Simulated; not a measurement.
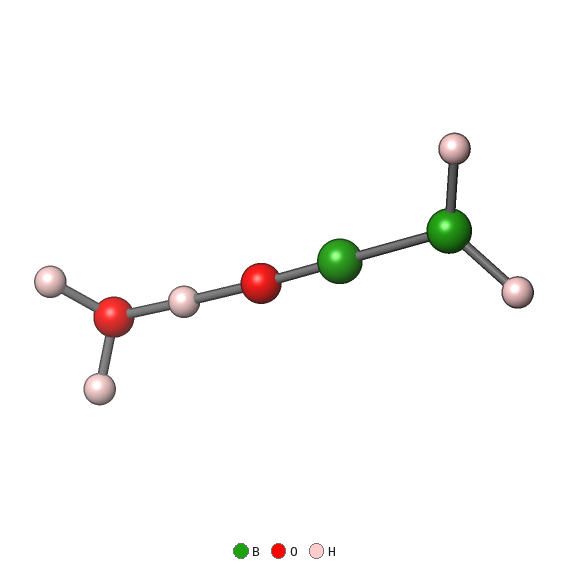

The species has charge +1 and is a spin singlet. Computed geometry: PBE0-D4/def2-TZVP optimisation. No frequency run is at hand to confirm it as a minimum. Level of theory: RKS PBE0-D4/def2-TZVPP.

What does the calculation give?

The species is B₂H₅O₂⁺.
- HOMO energy (Kohn–Sham orbital): −14.78 eV
- LUMO energy (Kohn–Sham orbital): −7.74 eV
- HOMO–LUMO gap: 7.04 eV
- dispersion correction: −6.6 kJ/mol

The PBE0-D4/def2-TZVPP run behind this (9 atoms in its input) took 1.9 s of wall time on 2 threads of Arm Neoverse V2. The host was shared, and the program was a development build.
